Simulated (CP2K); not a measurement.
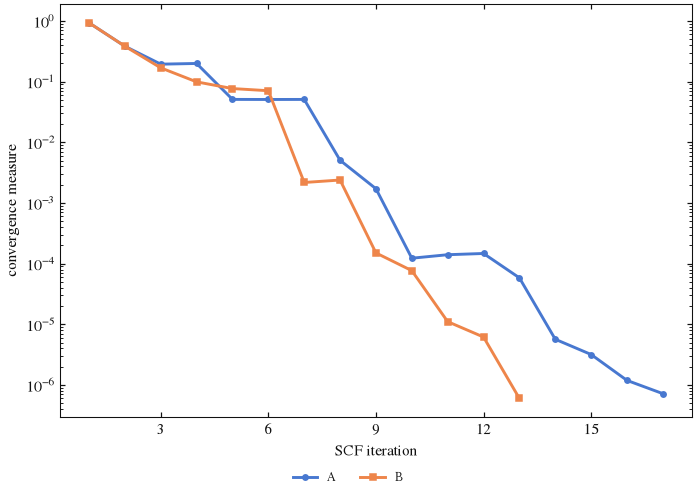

Two SCF runs that differ in one setting.
System: C4H5O (SMILES O=C1[CH]CC1), multiplicity 2.
Method: CP2K 2026.2, UKS GFN1-xTB.

A: eps_diis set to 1.0 (from 0.1)
B: usual settings

### How did each SCF end?

Run B converged in 13 iterations. Run A converged in 17 iterations. CP2K mixes the density linearly, with weight alpha, until the error falls below EPS_DIIS, and only then turns to DIIS. That happens at step 5 with the usual settings and at step 3 in the changed run. Both end at the same energy within 1 meV.

Two timed runs behind this (inputs of 10 atoms) took 0.36 s of wall time each, on one thread of Arm Neoverse V1. The hosts were shared with other jobs, which can slow a run.
